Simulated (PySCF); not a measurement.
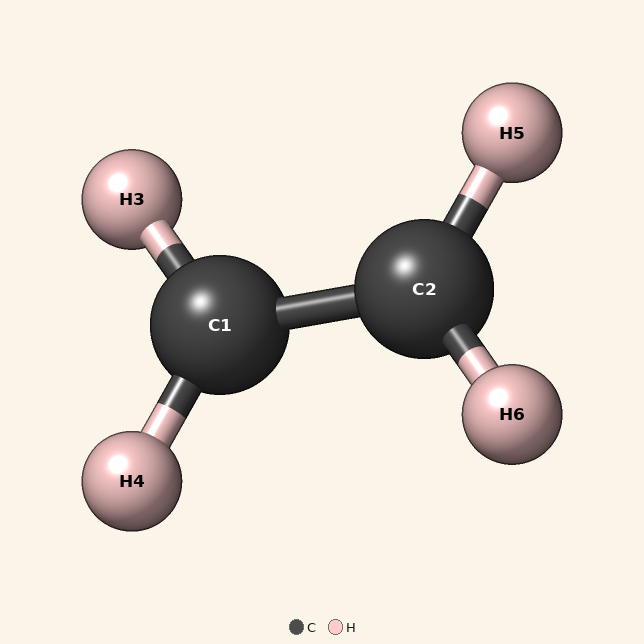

The geometry was computed by an optimisation with PBE0-D4/def2-TZVP. No frequency run is at hand to confirm it as a minimum.

List the bonds and their lengths.

| bond | length (Å) |
| --- | --- |
| C1–C2 | 1.323 |
| C1–H3 | 1.085 |
| C1–H4 | 1.085 |
| C2–H5 | 1.085 |
| C2–H6 | 1.085 |

Time and hardware: a run of the PBE0-D4/def2-TZVP relaxation behind this (6 atoms in its input) needed 4.7 s (wall time) on 4 threads of Arm Neoverse V1. The host was shared, so the time is rough.
